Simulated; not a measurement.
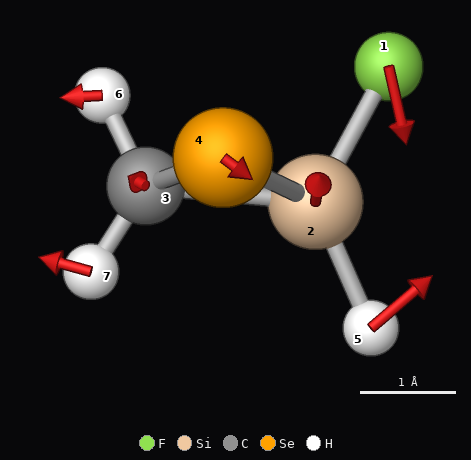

This is a relaxation of CH3FSeSi (coarse preliminary run). The starting structure is drawn; red arrows show the displacements, magnified 5 times. The two geometries are superimposed by the best rigid fit.

A ball-and-stick model, seen at a tilt.

The start comes from a force field.

These are results of RKS PBE-D4/def2-SVP, not measurements. (force threshold 0.03 eV/Å; at most 200 steps)

Describe the change and its energy.

Answer. The atom that moves furthest after the best rigid fit is F1 (0.18 Å). Largest moves by element: F 0.18 Å, H 0.18 Å, Si 0.15 Å, Se 0.08 Å, C 0.06 Å. Near-neighbour distances that change, for instance: Si2–Se4 2.390 → 2.226 Å, F1–Si2 1.723 → 1.636 Å, C3–Se4 2.003 → 2.072 Å, C3–H7 1.071 → 1.104 Å. Among the angles between lasting bonds that change: F1–Si2–H5 122.4° → 107.0°, F1–Si2–Se4 109.0° → 120.2°, Si2–C3–Se4 77.1° → 69.0°. The energy falls by 0.535 eV in 6 geometry steps. The largest force component goes from 3.2 to 0.01 eV/Å. Cost: 13 s on 2 threads of Arm Neoverse V1 (shared host).
